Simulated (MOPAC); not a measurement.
# MNDOD (COSMO hexane) run of CH5F4NSi2 (SMILES CN([SiH](F)F)[SiH](F)F)

Aim: the vertical electron affinity of CH5F4NSi2 at MNDOD (COSMO hexane), from 2 runs. 

The results are computed with MOPAC 23.2.5.

### 1 The structure to begin with

The species is CH5F4NSi2 (13 atoms), typed as a singlet with charge 0. As SMILES, `CN([SiH](F)F)[SiH](F)F`. The shape comes from a force field and isn't a relaxed structure.

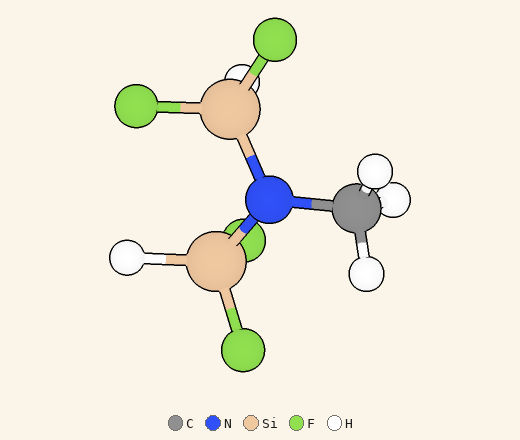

The structure, seen from a chosen angle (carbon grey, nitrogen blue, silicon light orange, fluorine green, hydrogen white).

### 2 Energy and forces at MNDOD (COSMO hexane)

The input, mol.xyz:

```xyz
13
gradient of CH5F4NSi2
C     -0.643200    -1.087800     1.061100
N     -0.171400     0.122200     0.352900
Si     1.460000     0.372700     0.097800
F      2.309300    -0.155000     1.422000
F      1.784000     1.930200    -0.050900
Si    -0.857700     0.721900    -1.084900
F     -2.419400     0.660500    -0.878100
F     -0.432400    -0.288500    -2.269200
H     -0.532100    -1.953500     0.525600
H     -0.217200    -1.163600     2.055900
H     -1.777400    -0.941600     1.262800
H      2.025700    -0.369900    -1.041100
H     -0.507800     2.117700    -1.439000
```

The input, run.mop:

```
MNDOD DISP MULLIK EPS=1.88 1SCF RELSCF=0.1 GRADIENTS AUX(PRECISION=9) THREADS=1
gradient of CH5F4NSi2

C  -0.64320 1 -1.08780 1  1.06110 1
N  -0.17140 1  0.12220 1  0.35290 1
Si  1.46000 1  0.37270 1  0.09780 1
F   2.30930 1 -0.15500 1  1.42200 1
F   1.78400 1  1.93020 1 -0.05090 1
Si -0.85770 1  0.72190 1 -1.08490 1
F  -2.41940 1  0.66050 1 -0.87810 1
F  -0.43240 1 -0.28850 1 -2.26920 1
H  -0.53210 1 -1.95350 1  0.52560 1
H  -0.21720 1 -1.16360 1  2.05590 1
H  -1.77740 1 -0.94160 1  1.26280 1
H   2.02570 1 -0.36990 1 -1.04110 1
H  -0.50780 1  2.11770 1 -1.43900 1
```

The run is started by

```sh
obabel mol.xyz -omop -xk "MNDOD DISP MULLIK EPS=1.88 1SCF RELSCF=0.1 GRADIENTS AUX(PRECISION=9) THREADS=1" -O run.mop
mopac run.mop
```

run.out:

```text
MOPAC v23.2.5
MNDOD CALCULATION RESULTS

 *  MNDOD      - The MNDOD Hamiltonian to be used
 *  EPS=1.88   - USE COSMO IMPLICIT SOLVATION MODEL
 *  1SCF       - DO 1 SCF AND THEN STOP
 *  THREADS=1  - MULTI-THREADING NOT USED
 *  RELSCF     - DEFAULT SCF CRITERION MULTIPLIED BY 0.1000
 *              (DEFAULT SCF CRITERION = 0.00010)
 *  AUX        - OUTPUT AUXILIARY INFORMATION
 *  GRADIENTS  - ALL GRADIENTS TO BE PRINTED
 *  DISP       - PRINT DISPERSION AND HYDROGEN BOND ENERGIES
 *  MULLIK     - THE MULLIKEN ANALYSIS TO BE PERFORMED
MNDOD DISP MULLIK EPS=1.88 1SCF RELSCF=0.1 GRADIENTS AUX(PRECISION=9) THREADS=1
 gradient of CH5F4NSi2

   ATOM   CHEMICAL          X               Y               Z
  NUMBER   SYMBOL      (ANGSTROMS)     (ANGSTROMS)     (ANGSTROMS)

[... 33 lines left out ...]
          FINAL HEAT OF FORMATION =       -349.74891 KCAL/MOL =   -1463.34943 KJ/MOL
[... 4 lines left out ...]
          DISPERSION ENERGY       =          0.00000 KCAL/MOL
[... 4 lines left out ...]
          TOTAL ENERGY            =      -2504.40699 EV
[... 3 lines left out ...]
          DIELECTRIC ENERGY       =         -0.08496 EV
[... 32 lines left out ...]
       FINAL  POINT  AND  DERIVATIVES
[... 79 lines left out ...]
 DIPOLE           X         Y         Z       TOTAL
[... 4 lines left out ...]
          ATOMIC ORBITAL ELECTRON POPULATIONS

     Atom    s        px        py        pz      x^2-y^2     xz        z^2       yz        xy
    1  C   1.18925   0.92029   0.76857   0.87396
    2  N   1.53743   1.33034   1.41436   1.44233
    3 Si   0.84413   0.53455   0.47805   0.54354   0.12830   0.13432   0.10968   0.13724   0.14288
[... 4 lines of this table left out ...]
    8  F   1.80622   1.87036   1.79586   1.78711
    9  H   0.98641
   10  H   0.96805
   11  H   0.98556
   12  H   1.24358
   13  H   1.20964

           MULLIKEN POPULATION ANALYSIS

        MULLIKEN POPULATIONS AND CHARGES

      NO.  ATOM   POPULATION      CHARGE
        1    C     3.910359      0.089641
        2    N     6.211964     -1.211964
        3   Si     2.167510      1.832490
[... 9 lines of this table left out ...]
       13    H     1.380185     -0.380185

 *                    *
 * JOB ENDED NORMALLY *
 *                    *

 TOTAL JOB TIME:             0.05 SECONDS

 == MOPAC DONE ==
```

Wall time 0.06 s (1 thread of Arm Neoverse N1, shared host).

### 3 The doublet anion

mol.xyz, as its differences from that of step 2:

```diff
@@ -1,3 +1,3 @@
 13
-gradient of CH5F4NSi2
+job CH5F4NSi2
 C     -0.643200    -1.087800     1.061100
```

run.mop, as its differences from that of step 2:

```diff
@@ -1,3 +1,3 @@
-MNDOD DISP MULLIK EPS=1.88 1SCF RELSCF=0.1 GRADIENTS AUX(PRECISION=9) THREADS=1
-gradient of CH5F4NSi2
+MNDOD GRADIENTS CHARGE=-1 DISP EPS=1.88 1SCF DOUBLET RELSCF=0.1 MULLIK UHF AUX(PRECISION=9) THREADS=1
+job CH5F4NSi2
```

The run is started by

```sh
obabel mol.xyz -omop -xk "MNDOD GRADIENTS CHARGE=-1 DISP EPS=1.88 1SCF DOUBLET RELSCF=0.1 MULLIK UHF AUX(PRECISION=9) THREADS=1" -O run.mop
mopac run.mop
```

run.out:

```text
MOPAC v23.2.5
MNDOD CALCULATION RESULTS

 *  MNDOD      - The MNDOD Hamiltonian to be used
 *  DOUBLET    - SPIN STATE DEFINED AS A DOUBLET
 *  UHF        - UNRESTRICTED HARTREE-FOCK CALCULATION
 *
 *
 *
 *                 CHARGE ON SYSTEM = -1
 *
 *
 *
 *  EPS=1.88   - USE COSMO IMPLICIT SOLVATION MODEL
 *  1SCF       - DO 1 SCF AND THEN STOP
 *  THREADS=1  - MULTI-THREADING NOT USED
 *  RELSCF     - DEFAULT SCF CRITERION MULTIPLIED BY 0.1000
 *              (DEFAULT SCF CRITERION = 0.00010)
 *  AUX        - OUTPUT AUXILIARY INFORMATION
 *  GRADIENTS  - ALL GRADIENTS TO BE PRINTED
 *  DISP       - PRINT DISPERSION AND HYDROGEN BOND ENERGIES
 *  MULLIK     - THE MULLIKEN ANALYSIS TO BE PERFORMED
MNDOD GRADIENTS CHARGE=-1 DISP EPS=1.88 1SCF DOUBLET RELSCF=0.1 MULLIK UHF AUX(PRECISION=9) THREADS=1
 job CH5F4NSi2

[... 38 lines left out ...]
          FINAL HEAT OF FORMATION =       -378.32968 KCAL/MOL =   -1582.93136 KJ/MOL
[... 4 lines left out ...]
          DISPERSION ENERGY       =          0.00000 KCAL/MOL
[... 4 lines left out ...]
          TOTAL ENERGY            =      -2505.64634 EV
[... 3 lines left out ...]
          DIELECTRIC ENERGY       =         -0.87941 EV
[... 34 lines left out ...]
       FINAL  POINT  AND  DERIVATIVES
[... 87 lines left out ...]
 DIPOLE           X         Y         Z       TOTAL
[... 9 lines left out ...]
    3 Si   0.91119   0.60275   0.47417   0.52587   0.12844   0.14398   0.10801   0.13747   0.14770
[... 4 lines of this table left out ...]
    8  F   1.80534   1.87112   1.80347   1.80924
    9  H   1.02849
   10  H   1.02915
   11  H   1.04814
   12  H   1.33020
   13  H   1.37676

                    (SZ)    =    0.500000
                    (S**2)  =    0.756423

          ATOMIC ORBITAL SPIN POPULATIONS

    Atom   Total    s     px     py     pz   x^2-y^2  xz     z^2    yz     xy
         Atomic
    1  C  0.2001  0.031  0.033  0.096  0.040
    2  N  0.1718  0.135  0.006  0.001  0.030
    3 Si  0.1266  0.088  0.038 -0.005  0.005 -0.001  0.001  0.001  0.000 -0.000
[... 9 lines of this table left out ...]
   13  H  0.1468  0.147

           MULLIKEN POPULATION ANALYSIS

        MULLIKEN POPULATIONS AND CHARGES

      NO.  ATOM   POPULATION      CHARGE
        1    C     3.968528      0.031472
        2    N     6.112205     -1.112205
        3   Si     2.292100      1.707900
[... 9 lines of this table left out ...]
       13    H     1.576811     -0.576811

 *                    *
 * JOB ENDED NORMALLY *
 *                    *

 TOTAL JOB TIME:             0.08 SECONDS

 == MOPAC DONE ==
```

Wall time 0.1 s (1 thread of Arm Neoverse N1, shared host).

### 4 Results

Level: MNDOD (COSMO hexane).

| quantity | value |
| --- | --- |
| singlet CH5F4NSi2: total energy | -92.03526 Eh |
| singlet CH5F4NSi2: dipole moment | 1.95 D |
| singlet CH5F4NSi2: HOMO energy | -12.65 eV |
| singlet CH5F4NSi2: LUMO energy | 0.00 eV |
| singlet CH5F4NSi2: HOMO–LUMO gap | 12.65 eV |
| singlet CH5F4NSi2: heat of formation | -349.7 kcal/mol |
| singlet CH5F4NSi2: largest force on an atom | 6.944 eV/Å |
| doublet anion: total energy | -92.08080 Eh |
| doublet anion: HOMO energy (highest over α and β) | -2.50 eV |
| doublet anion: LUMO energy (lowest over α and β) | 4.67 eV |
| doublet anion: heat of formation | -378.3 kcal/mol |
| doublet anion: ⟨S²⟩ | 0.756 |
| doublet anion: largest force on an atom | 6.825 eV/Å |
| vertical electron affinity (to the doublet anion) | 1.239 eV |

At fixed nuclei the extra electron is bound by 1.24 eV (29 kcal/mol). The largest force (singlet CH5F4NSi2) is 6.94 eV/Å: the shape isn't a stationary point for this species at this level. Mulliken charges (singlet CH5F4NSi2) run from -1.21 on N2 to +1.83 on Si3. Mulliken charges (doublet anion) run from -1.11 on N2 to +1.71 on Si3.
